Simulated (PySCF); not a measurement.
# C₂H₄BrOSi, doublet, SMILES `[SiH2]O/C=C\Br`: electronic structure

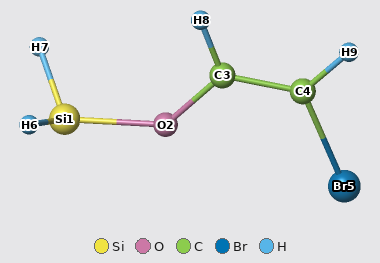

The molecule, with its atoms numbered as below. No frequency check shows the geometry to be a minimum.

Coordinates in Å:

```
Si1     -2.9441   -0.4595    0.0002
O2      -1.3545   -0.0677   -0.0017
C3      -0.7161    1.1083   -0.0003
C4       0.6058    1.2097    0.0002
Br5      1.7163   -0.3171    0.0001
H6      -3.5783    0.0041    1.2276
H7      -3.5805    0.0037   -1.2210
H8      -1.3247    2.0076   -0.0007
H9       1.1292    2.1482    0.0014
```

Part 1: Bonding charge

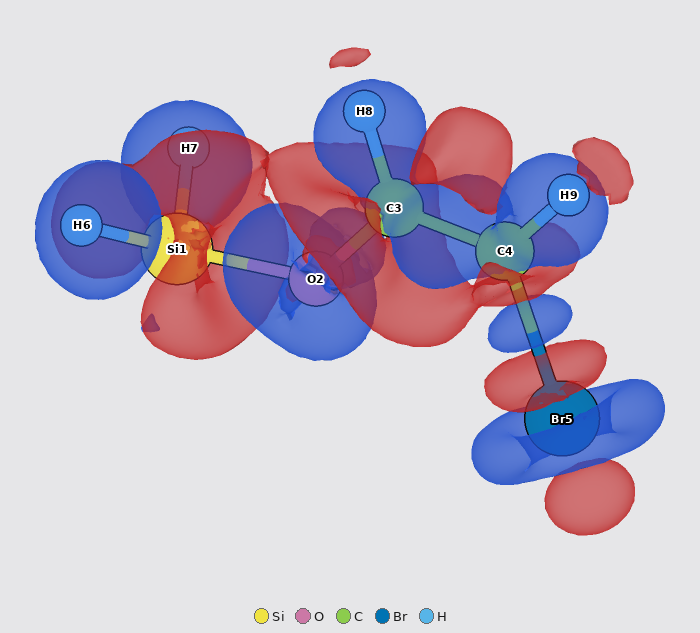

Deformation density (molecule less spherical, spin-averaged free atoms at the same positions), surfaces at ±0.05 e/Å³; blue: gain, red: loss.

PySCF calculation, PBE/def2-TZVP, gas phase; geometry: GFN2-xTB. The stability of the open-shell solution wasn't checked. GFN2-xTB doesn't know the spin state, so this open-shell geometry is rough.

Question: How much density has each bond gained at its critical point, relative to the free atoms?

Answer: C3–C4: +0.77 e/Å³ at the bond critical point (bond length 1.33 Å, Mayer order 1.8). C4–H9: +0.74 e/Å³ at the bond critical point (bond length 1.07 Å, Mayer order 0.9). C3–H8: +0.74 e/Å³ at the bond critical point (bond length 1.09 Å, Mayer order 0.9). Si1–H7: +0.24 e/Å³ at the bond critical point (bond length 1.45 Å, Mayer order 0.9). Si1–H6: +0.24 e/Å³ at the bond critical point (bond length 1.46 Å, Mayer order 0.9). C4–Br5: +0.17 e/Å³ at the bond critical point (bond length 1.89 Å, Mayer order 1.1). O2–C3: +0.15 e/Å³ at the bond critical point (bond length 1.34 Å, Mayer order 1.1). Si1–O2: +0.09 e/Å³ at the bond critical point (bond length 1.64 Å, Mayer order 1.2); up to 0.6 Å beside the axis the gain reaches +0.37 e/Å³. In all, 2.0 electrons gather in the regions of gain relative to the promolecule. A small or negative value marks a very polar bond, one between electron-rich atoms, whose free-atom densities already overlap strongly, a long bond to a heavier atom, or a closed-shell contact such as a hydrogen bond.

Question: Where do the Hirshfeld charges lie?

Answer: The highest Hirshfeld charge is on Si1 (+0.31 e), the lowest on O2 (−0.18 e).

Part 2: Local ionisation energy

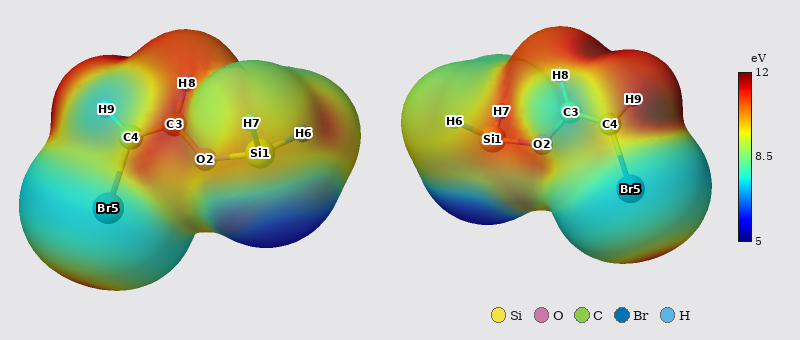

Average local ionisation energy on the surface of electron density 0.001 a.u. (back view left, front view right).

Question: Locate the minima of the map.

Answer: The lowest value is 5.7 eV, 2.4 Å from Si1. Further minima include 7.5 eV, 2.3 Å from Br5, and at like points elsewhere; 7.6 eV, off the C3–C4 bond (2.1 to 2.2 Å from its atoms), and at like points elsewhere; 8.1 eV, near H7 (2.08 Å), H6 (2.11 Å), Si1 (2.25 Å) and H8 (2.28 Å). For comparison, the highest occupied orbital lies at −5.3 eV.

Question: What volume does the surface enclose, and what is the dipole moment?

Answer: About 138 Å³; the dipole moment is 2.3 D.

Part 3: Spin density

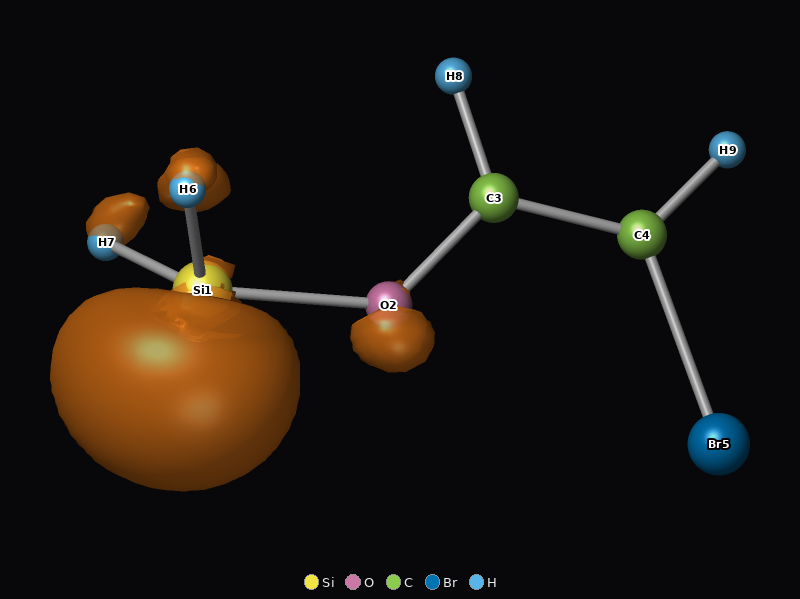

Spin density ρα − ρβ at ±0.05 e/Å³ (orange: excess α, blue: excess β).

Question: How is the spin shared among the atoms?

Answer: Hirshfeld spin populations: Si1 +0.80, H6 and H7 +0.06 and O2 +0.05. ⟨S²⟩ = 0.75, as for a pure state.

Part 4: In an electric field

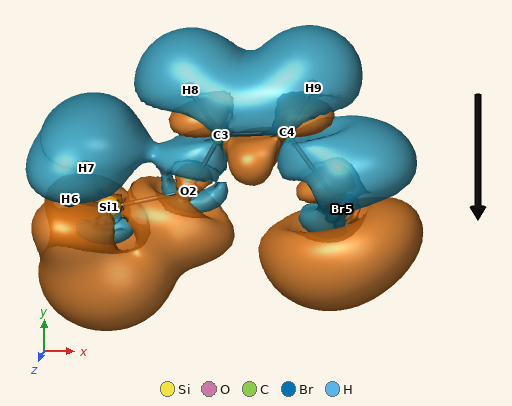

Change of the electron density in a uniform field of 0.26 V/Å along −y (arrow), surfaces at ±0.0008 e/Å³ (light blue: gain, orange: loss).

Level of theory: PBE/def2-SVPD (PySCF), at a geometry from GFN2-xTB. The stability of the open-shell solution wasn't checked. GFN2-xTB doesn't know the spin state, so this open-shell geometry is rough.

Question: How large is the response?

Answer: The induced dipole is 0.99 D (along the field); α along this axis, from the fields in both directions, is 78 bohr³ (11.6 Å³).

Question: Which atoms gain and lose the most charge?

Answer: Electrons gather most on H9 (Hirshfeld charge changes by −0.011 e) and leave Br5 most (+0.021 e); 0.082 electrons are displaced in all.

Part 5: Removing or adding an electron

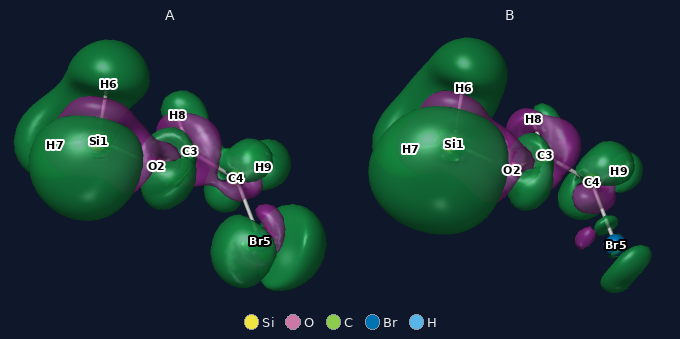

The two Fukui functions at ±0.01 e/Å³ (green positive, purple negative).

Computed with PySCF, BLYP/def2-SVPD, geometry: GFN2-xTB. GFN2-xTB doesn't know the spin state, so this open-shell geometry is rough.

Question: Which panel is f⁻ (electron removed) and which f⁺ (electron added)?

Answer: A is f⁻, B is f⁺. f⁻ (Hirshfeld-condensed) is largest on Si1 (0.45); the vertical ionisation energy is 8.19 eV (to the singlet cation, which needn't be its lowest state). f⁺ (Hirshfeld-condensed) is largest on Si1 (0.58); the vertical electron affinity is 0.78 eV (to the singlet anion, which needn't be its lowest state; the anion's highest orbital has positive energy, so this value and f⁺ depend on the basis).

The PySCF runs shown took 70 s, 2 min and 6 min on 1 thread of Arm Neoverse V2, on a shared host.
